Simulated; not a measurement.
# Band structure of 1T-GeF₂ monolayer in an electric field

1T-GeF₂ monolayer; a = 3.602 Å in the plane. Computed with PBE (a plane-wave cutoff of 420 eV and 24 × 24 × 1 k-points). The field stands at right angles to the layer. Each panel has its zero at its own valence-band top.

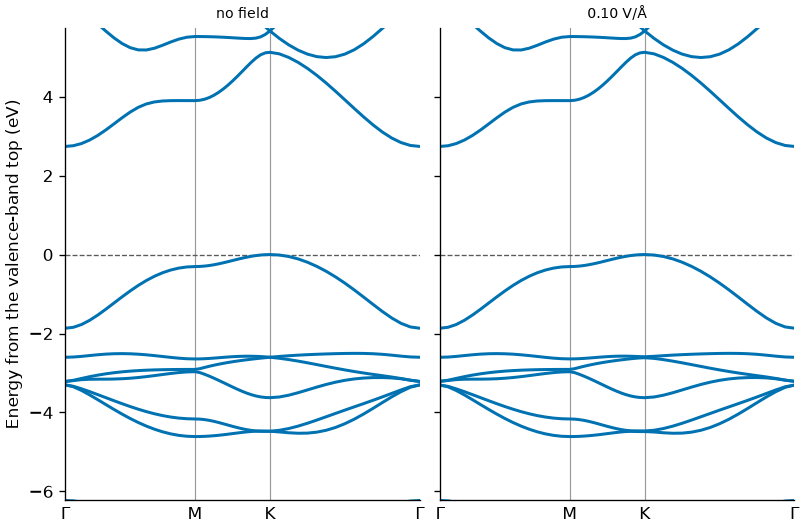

```
   field  gap on the path (eV)  smallest vertical gap (eV)  valence top  conduction bottom
no field                  2.74                        4.20            K                  Γ
0.10 V/Å                  2.74                        4.20            K                  Γ
```

The gap on this path changes by less than 0.01 eV. PBE as a rule gives too small a gap, so the measured one is probably larger. Spin–orbit coupling isn't included.

Wall times of the underlying runs (PBE-D3(BJ), GeF2, 3 atoms, k-mesh 24×24×1, cutoff 420 eV), all on 2 threads of Arm Neoverse V2, shared host:

| run | wall time |
| --- | --- |
| SCF, bands and DOS | 21 s |
| SCF and bands | 21 s |
